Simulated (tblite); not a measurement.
C$_{4}$H$_{13}$GeN: saddle-point search

The run: saddle-point search of C$_{4}$H$_{13}$GeN (GeH3(NEt2)), SMILES [H][Ge]([H])([H])[N](CC)CC. Method and program: GFN2-xTB saddle search (eigenvector following) and harmonic vibrations, gas phase (tblite 0.8.0).

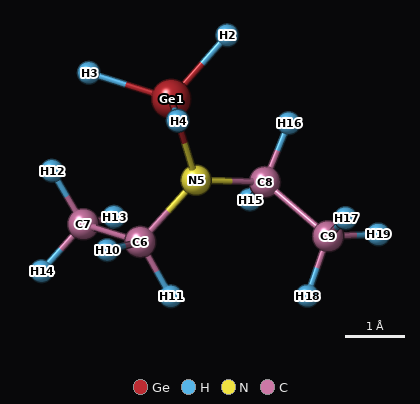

**Figure 1.** The structure as given in the input (ball-and-stick view, seen at a tilt; atoms are numbered from 1 in the order of the input). Sticks mark near contacts.

**Input**
```
{"job": {"xc": "GFN2-xTB", "basis": "xTB", "kind": "saddle"}, "charge": 0, "multiplicity": 1}
Ge     0.934180     1.797877     0.712145
H      2.189802     1.971758    -0.079281
H     -0.003120     2.955090     0.492631
H      1.250435     1.773266     2.186075
N      0.197439     0.236809     0.182820
C     -1.196252    -0.034709     0.462734
C     -2.137642     0.539237    -0.597473
C      0.866304    -0.695876    -0.698849
C      1.373406    -1.947560     0.017686
H     -1.444725     0.412640     1.431640
H     -1.353875    -1.114899     0.544124
H     -1.998294     1.617028    -0.665996
H     -1.930043     0.101714    -1.570274
H     -3.174263     0.336461    -0.338265
H      0.195534    -0.996831    -1.511122
H      1.725556    -0.185007    -1.143541
H      2.076078    -1.668974     0.800312
H      0.552513    -2.499847     0.468404
H      1.876968    -2.598178    -0.693768
```

The first line tells a small driver script what to run in tblite; the rest is the geometry in Å.

Run on 1 CPU thread, shared host.

Command:
```bash
OMP_NUM_THREADS=1 python <driver script> task.json out
```

**What the program printed**
```
step      E/eV     max force
  0    -545.25399   0.0505
  1    -545.26271   0.0237
  2    -545.26506   0.0860
  3    -545.26412   0.0198
  4    -545.26541   0.0315
  5    -545.26628   0.0383
  6    -545.26719   0.0161
  7    -545.26747   0.0095
  8    -545.26750   0.0014
lowest wavenumbers (cm-1): -86.5 64.0 81.3 122.0 183.5 191.1
```

**Trajectory as extended XYZ (Å, eV, eV/Å), 6 of the 9 frames kept, from step=0 to step=8**
```
19
Properties=species:S:1:pos:R:3:forces:R:3 step=0 energy=-545.25399
Ge    0.9342    1.7979    0.7121    0.0000  -0.0120   0.0030
H     2.1898    1.9718   -0.0793    0.0110  -0.0010   0.0180
H    -0.0031    2.9551    0.4926    0.0070  -0.0100  -0.0010
H     1.2504    1.7733    2.1861   -0.0080  -0.0100   0.0120
N     0.1974    0.2368    0.1828    0.0280   0.0010  -0.0420
C    -1.1963   -0.0347    0.4627   -0.0290   0.0090   0.0130
C    -2.1376    0.5392   -0.5975   -0.0110   0.0030   0.0220
C     0.8663   -0.6959   -0.6988   -0.0100   0.0240  -0.0160
C     1.3734   -1.9476    0.0177    0.0070   0.0000   0.0120
H    -1.4447    0.4126    1.4316    0.0130  -0.0100   0.0020
H    -1.3539   -1.1149    0.5441    0.0170   0.0050   0.0150
H    -1.9983    1.6170   -0.6660    0.0050  -0.0110  -0.0130
H    -1.9300    0.1017   -1.5703    0.0060  -0.0070  -0.0220
H    -3.1743    0.3365   -0.3383    0.0150  -0.0130   0.0080
H     0.1955   -0.9968   -1.5111   -0.0170   0.0080  -0.0190
H     1.7256   -0.1850   -1.1435   -0.0060   0.0060  -0.0250
H     2.0761   -1.6690    0.8003   -0.0230   0.0050   0.0050
H     0.5525   -2.4998    0.4684   -0.0090   0.0160   0.0140
H     1.8770   -2.5982   -0.6938    0.0040  -0.0030   0.0150
19
Properties=species:S:1:pos:R:3:forces:R:3 step=2 energy=-545.26506
Ge    0.9653    1.7734    0.7339    0.0410   0.0200   0.0180
H     2.3005    1.8820    0.0606   -0.0730  -0.0060   0.0450
H     0.1108    2.9822    0.4351    0.0430  -0.0440   0.0210
H     1.1303    1.7170    2.2386   -0.0120   0.0050  -0.0780
N     0.1893    0.2717    0.1078   -0.0090   0.0060   0.0000
C    -1.1866   -0.0211    0.4501   -0.0060   0.0080  -0.0090
C    -2.1723    0.5141   -0.5896   -0.0030  -0.0030   0.0130
C     0.8549   -0.6865   -0.7459    0.0030   0.0010  -0.0030
C     1.3766   -1.9062    0.0154    0.0060   0.0040   0.0010
H    -1.4076    0.4428    1.4184    0.0030  -0.0020  -0.0100
H    -1.3231   -1.1018    0.5621    0.0090   0.0120   0.0020
H    -2.0524    1.5919   -0.6867   -0.0030  -0.0140  -0.0030
H    -1.9884    0.0592   -1.5600    0.0000  -0.0020   0.0050
H    -3.1957    0.2979   -0.2910    0.0180   0.0020  -0.0010
H     0.1735   -1.0177   -1.5380    0.0000   0.0050   0.0020
H     1.7028   -0.1841   -1.2215   -0.0080  -0.0040  -0.0040
H     2.0727   -1.5866    0.7888   -0.0110   0.0000  -0.0080
H     0.5604   -2.4473    0.4884    0.0010   0.0080   0.0020
H     1.8892   -2.5807   -0.6665    0.0000   0.0040   0.0080
19
Properties=species:S:1:pos:R:3:forces:R:3 step=3 energy=-545.26412
Ge    0.9595    1.7781    0.7280    0.0080  -0.0090   0.0070
H     2.2688    1.9123    0.0195   -0.0110  -0.0040   0.0160
H     0.0782    2.9703    0.4626    0.0140  -0.0110   0.0050
H     1.1716    1.7220    2.2224   -0.0060  -0.0040  -0.0170
N     0.1910    0.2665    0.1164    0.0000   0.0070  -0.0100
C    -1.1876   -0.0247    0.4490   -0.0060   0.0070  -0.0020
C    -2.1656    0.5219   -0.5916   -0.0030  -0.0020   0.0110
C     0.8590   -0.6900   -0.7375   -0.0010   0.0020  -0.0010
C     1.3738   -1.9144    0.0211    0.0050   0.0040   0.0000
H    -1.4129    0.4311    1.4198    0.0040  -0.0010  -0.0050
H    -1.3269   -1.1058    0.5506    0.0070   0.0080   0.0040
H    -2.0463    1.6009   -0.6745   -0.0010  -0.0090  -0.0060
H    -1.9725    0.0792   -1.5657   -0.0010  -0.0050  -0.0020
H    -3.1910    0.3013   -0.3044    0.0100  -0.0020   0.0020
H     0.1814   -1.0170   -1.5346   -0.0020   0.0040   0.0000
H     1.7108   -0.1880   -1.2063   -0.0050  -0.0020  -0.0060
H     2.0701   -1.6012    0.7968   -0.0100   0.0020  -0.0060
H     0.5542   -2.4533    0.4908    0.0010   0.0080   0.0020
H     1.8842   -2.5892   -0.6624   -0.0010   0.0070   0.0100
19
Properties=species:S:1:pos:R:3:forces:R:3 step=5 energy=-545.26628
Ge    0.9669    1.7777    0.7326    0.0170   0.0190   0.0080
H     2.3212    1.8587    0.1026   -0.0320  -0.0020   0.0210
H     0.1465    2.9978    0.3918    0.0240  -0.0260   0.0110
H     1.0760    1.7367    2.2387   -0.0050   0.0020  -0.0350
N     0.1933    0.2745    0.1097    0.0000   0.0000  -0.0010
C    -1.1801   -0.0207    0.4571   -0.0040  -0.0010  -0.0020
C    -2.1724    0.5035   -0.5811    0.0000   0.0000   0.0000
C     0.8552   -0.6800   -0.7513   -0.0020   0.0020  -0.0010
C     1.3699   -1.9058    0.0045    0.0010   0.0010   0.0010
H    -1.3985    0.4485    1.4233    0.0000   0.0000  -0.0040
H    -1.3116   -1.1011    0.5763    0.0020   0.0060   0.0020
H    -2.0576    1.5809   -0.6865   -0.0020  -0.0080  -0.0030
H    -1.9918    0.0424   -1.5493   -0.0010  -0.0010   0.0050
H    -3.1927    0.2850   -0.2754    0.0030   0.0010   0.0000
H     0.1737   -1.0029   -1.5465   -0.0020   0.0010   0.0000
H     1.7055   -0.1784   -1.2228   -0.0020   0.0010  -0.0030
H     2.0584   -1.5914    0.7864    0.0000   0.0020  -0.0010
H     0.5493   -2.4494    0.4667    0.0020   0.0020   0.0010
H     1.8886   -2.5758   -0.6768    0.0000   0.0010   0.0000
19
Properties=species:S:1:pos:R:3:forces:R:3 step=6 energy=-545.26719
Ge    0.9720    1.7746    0.7403    0.0070   0.0080   0.0020
H     2.3419    1.8296    0.1458   -0.0130  -0.0020   0.0090
H     0.1853    3.0075    0.3710    0.0110  -0.0110   0.0040
H     1.0382    1.7397    2.2467   -0.0020   0.0020  -0.0130
N     0.1920    0.2770    0.1122    0.0000   0.0000  -0.0010
C    -1.1809   -0.0167    0.4617   -0.0020   0.0000   0.0000
C    -2.1750    0.4927   -0.5820    0.0000   0.0010  -0.0020
C     0.8492   -0.6745   -0.7560    0.0000   0.0010   0.0000
C     1.3728   -1.8991   -0.0046    0.0000   0.0010   0.0000
H    -1.3998    0.4644    1.4220    0.0000  -0.0010  -0.0030
H    -1.3105   -1.0959    0.5946    0.0000   0.0040   0.0000
H    -2.0575    1.5677   -0.7067   -0.0010  -0.0080  -0.0010
H    -2.0000    0.0142   -1.5429   -0.0010   0.0020   0.0060
H    -3.1947    0.2824   -0.2685    0.0020   0.0010  -0.0010
H     0.1616   -0.9981   -1.5456    0.0000   0.0000   0.0010
H     1.6940   -0.1706   -1.2346   -0.0020   0.0000   0.0000
H     2.0684   -1.5827    0.7703    0.0000   0.0000  -0.0020
H     0.5573   -2.4428    0.4664    0.0020   0.0010   0.0000
H     1.8858   -2.5693   -0.6900   -0.0010   0.0010   0.0000
19
Properties=species:S:1:pos:R:3:forces:R:3 step=8 energy=-545.26750
Ge    0.9818    1.7639    0.7518   -0.0010   0.0000  -0.0010
H     2.3601    1.7996    0.1784   -0.0010   0.0000   0.0000
H     0.2221    3.0105    0.3765    0.0010  -0.0010   0.0000
H     1.0245    1.7211    2.2579    0.0000   0.0000   0.0000
N     0.1855    0.2840    0.1023    0.0000   0.0010   0.0000
C    -1.1853   -0.0101    0.4590    0.0000   0.0000   0.0000
C    -2.1836    0.4842   -0.5879    0.0010   0.0000   0.0000
C     0.8413   -0.6712   -0.7629    0.0000   0.0000   0.0000
C     1.3802   -1.8856   -0.0059    0.0000   0.0000   0.0000
H    -1.4033    0.4817    1.4138    0.0000   0.0000  -0.0010
H    -1.3121   -1.0881    0.6050    0.0000   0.0010   0.0000
H    -2.0657    1.5569   -0.7295    0.0000  -0.0010   0.0000
H    -2.0139   -0.0090   -1.5420    0.0000   0.0000   0.0000
H    -3.2019    0.2797   -0.2664    0.0000   0.0000   0.0000
H     0.1477   -1.0054   -1.5423    0.0000   0.0000   0.0000
H     1.6778   -0.1663   -1.2549    0.0000   0.0000   0.0000
H     2.0851   -1.5578    0.7556    0.0010   0.0000   0.0000
H     0.5732   -2.4267    0.4823   -0.0010   0.0000   0.0000
H     1.8863   -2.5615   -0.6909    0.0000   0.0000  -0.0010
```

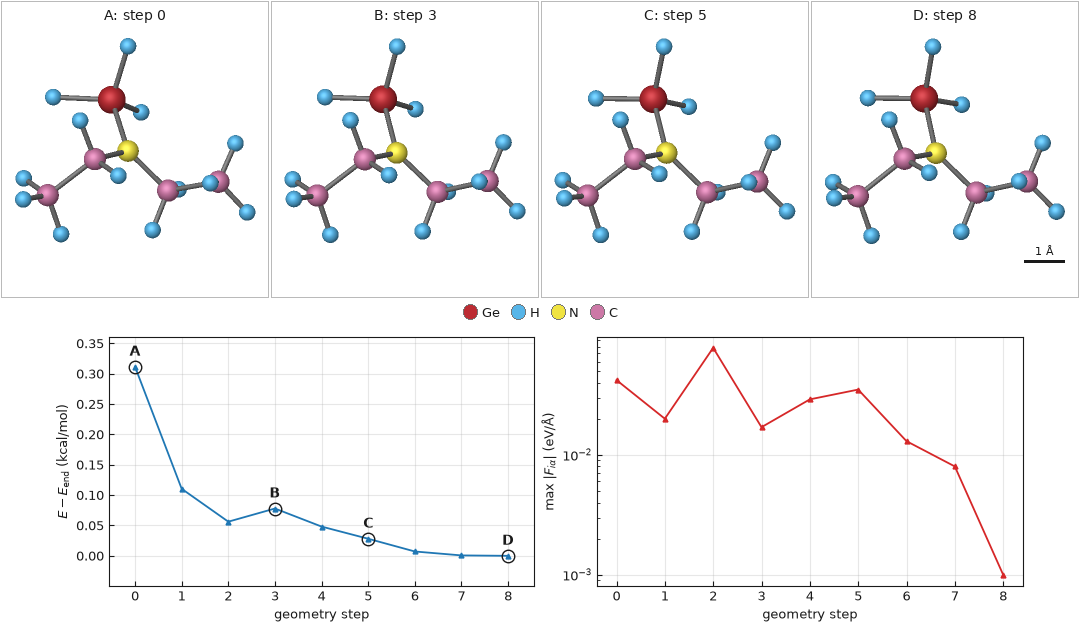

**Figure 2.** Frames of the saddle-point search (ball-and-stick view, seen at a tilt) above the curves, on which the letters mark them (steps are counted from 0).

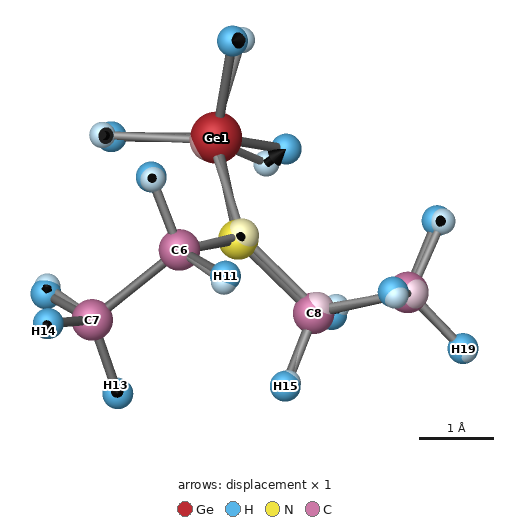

**Figure 3.** Start (faint) and end (solid) with the displacements as black arrows, at true length (ball-and-stick view, seen at a tilt). The two geometries are laid on each other by the best rigid fit. After 8 geometry steps the energy has fallen by 0.31 kcal/mol. The largest force component goes from 0.042 to 0.001 eV/Å. H2 moves most after the best rigid fit: 0.35 Å. Largest moves by element: H 0.35 Å, N 0.09 Å, C 0.07 Å, Ge 0.07 Å. (Atoms are counted from 1 in the order of the input.)

**Key numbers**

- outcome: converged
- total energy: −545.2675 eV
- point group: C1
- wall time: 4.1 s
- peak memory: 0.19 GiB

Hardware: one thread of Arm Neoverse V1. The machine was shared with other jobs.
